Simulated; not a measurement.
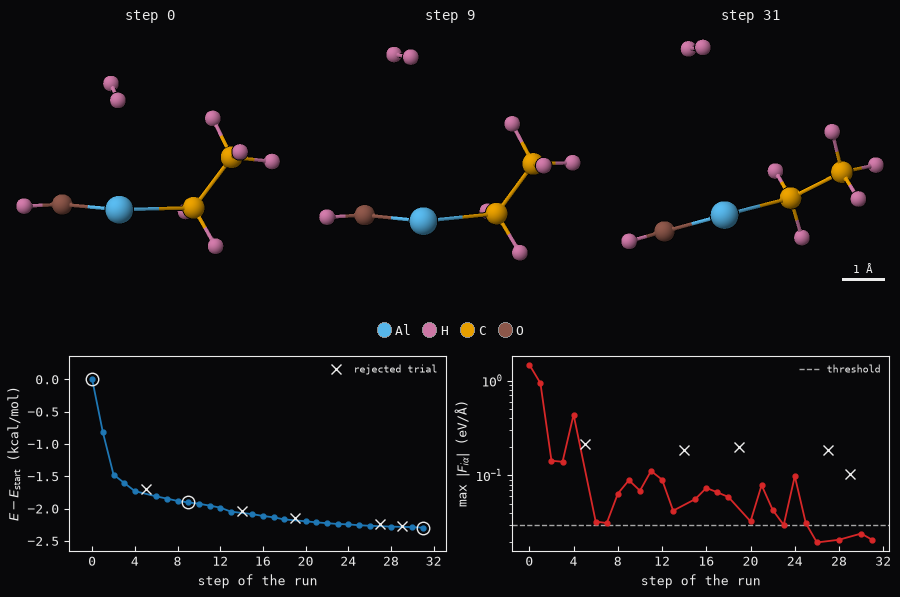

Frames of a relaxation of C2H8AlO (multiplicity 2), marked on the history of the run. Style: ball-and-stick. Shown from a free direction.

The run was meant to prepare an end point of a later path (reaction) calculation, from a guessed geometry; whether the relaxed structure still is that end point isn't judged here.

These are results of UHF/def2-SVP, not measurements.

Input file:
```yaml
crystal:
  periodic: [false, false, false]
  atoms:
    - { symbol: Al, position_ang: [0.051799, -0.879712, -0.341343] }
    - { symbol: H, position_ang: [0.127105, 0.246741, 2.182248] }
    - { symbol: C, position_ang: [1.758787, -0.117426, -1.024495] }
    - { symbol: H, position_ang: [2.288535, -0.933194, -1.531187] }
    - { symbol: H, position_ang: [1.480636, 0.596126, -1.807835] }
    - { symbol: C, position_ang: [2.702037, 0.550229, -0.014021] }
    - { symbol: H, position_ang: [3.625765, 0.890151, -0.489196] }
    - { symbol: H, position_ang: [2.240591, 1.424725, 0.450652] }
    - { symbol: H, position_ang: [2.98654, -0.132156, 0.790783] }
    - { symbol: O, position_ang: [-1.382576, -0.119706, -0.849081] }
    - { symbol: H, position_ang: [-2.275715, -0.348454, -0.67221] }
    - { symbol: H, position_ang: [-0.075107, 0.924377, 2.106084] }
magnetization:
  spin_polarized: true
  initial_magnetization: 1
basis:
  gaussian: { orbitals: def2-SVP }
hamiltonian:
  xc: hf
relax:
  f_tol: 0.03
  max_steps: 50
```

Run as
```bash
dft run input.yaml --threads 2 --pin off --max-ram 3072MiB --backend cpu --events-out ev --progress --plain --runs-dir out
```

**Describe the path.**

H2 moves most after the best rigid fit: 1.39 Å. Largest moves by element: H 1.39 Å, O 0.70 Å, C 0.49 Å, Al 0.20 Å. Near-neighbour distances that change, for instance: H2–H12 0.711 → 0.748 Å. Among other motions, groups turn about Al1–C3 by about 55°. After 26 accepted moves (31 points after the start) the energy has fallen by 2.29 kcal/mol. The largest force component goes from 1.5 to 0.021 eV/Å. The line search rejected the trial steps at points 5, 14, 19, 27, 29 of the run, counted from 0. The forces were under the threshold at step 26 (counted from 0), but the run went on from there. From step 0 to 9: H2 moves most (1.08 Å), energy −1.90 kcal/mol. From step 9 to 31: H5 moves most (1.08 Å), energy −0.39 kcal/mol.

```tsv
step	E − E(0), kcal/mol	largest force component, eV/Å	note
0	0.00	1.4806	
1	-0.82	0.9440	
2	-1.47	0.1431	
3	-1.60	0.1395	
4	-1.73	0.4390	
5	-1.70	0.2135	rejected
6	-1.81	0.0326	
7	-1.84	0.0315	
8	-1.88	0.0642	
9	-1.90	0.0892	
10	-1.92	0.0690	
11	-1.95	0.1115	
12	-1.98	0.0903	
13	-2.05	0.0425	
14	-2.04	0.1858	rejected
16	-2.11	0.0738	
17	-2.13	0.0664	
18	-2.17	0.0592	
19	-2.15	0.2001	rejected
20	-2.19	0.0327	
21	-2.21	0.0790	
22	-2.22	0.0433	
23	-2.24	0.0300	
24	-2.24	0.0983	
25	-2.26	0.0312	
27	-2.23	0.1841	rejected
28	-2.28	0.0209	
29	-2.27	0.1030	rejected
30	-2.28	0.0243	
31	-2.29	0.0209
```

Limits of the set-up: the start holds two separate molecules, 2.8 Å apart at their closest, whose relative position is a soft coordinate and is computed without a dispersion correction; Hartree-Fock leaves out electron correlation.

Timing: the run behind this (12 atoms in its input) took 20 s of wall time on 2 threads of AMD EPYC 9R45 (Zen 5), with a peak memory of 0.24 GiB. The host was shared, and the program was a development build.
